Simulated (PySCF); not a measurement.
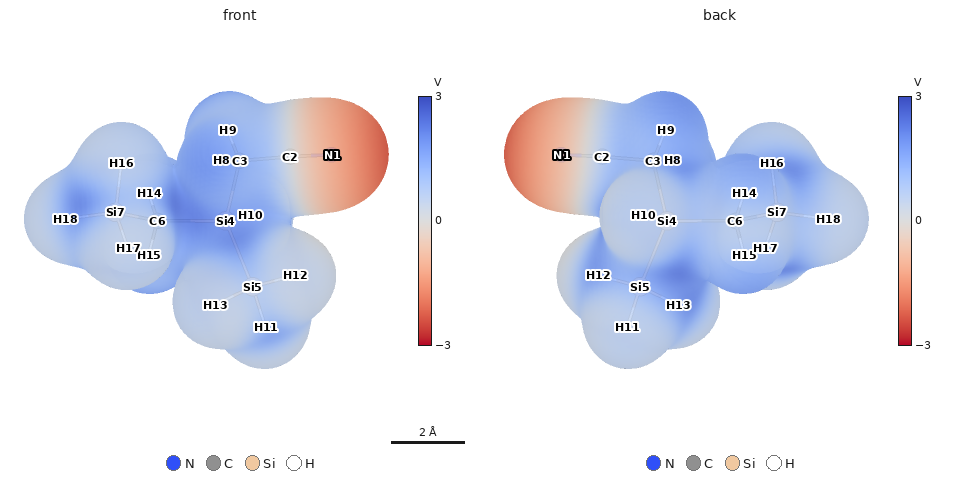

*C₃H₁₁NSi₃. The electrostatic potential painted on the density surface at 0.004 e/bohr³, seen from the front and from behind; red is negative and blue positive.*

Geometry: GFN2-xTB.

Level of theory: PBE0/pcSseg-1, SCF density, gas phase, non-relativistic (PySCF 2.14.0).

```tsv
atom	x (Å)	y (Å)	z (Å)
N	-3.3796	-1.5394	0.8676
C	-2.2628	-1.5225	0.6137
C	-0.8851	-1.4580	0.2606
Si	-0.6173	-0.0930	-1.0816
Si	-1.3119	1.9741	-0.2965
C	1.2354	-0.1666	-1.5430
Si	2.5030	0.0017	-0.1340
H	-0.3019	-1.2304	1.1540
H	-0.5717	-2.4348	-0.1107
H	-1.3738	-0.5802	-2.2557
H	-1.7616	2.8317	-1.3963
H	-2.4112	1.8710	0.6619
H	-0.2225	2.6971	0.3711
H	1.4380	-1.0957	-2.0777
H	1.4197	0.6322	-2.2618
H	2.4213	-1.1679	0.7468
H	2.2205	1.2138	0.6377
H	3.8528	0.0733	-0.6972
```

Question: Describe the electrostatic potential map.

Answer: The most negative region (about −2.2 V) lies over N1, the most positive (about +2.2 V) over Si4 and Si7. N1 is a likely acceptor of a hydrogen bond.

Timing: the PBE0/pcSseg-1 NMR shielding run behind this (18 atoms in its input) took 79 s (wall time) on one thread of Arm Neoverse N1, with a peak memory of 0.88 GiB. The host was shared with other jobs.
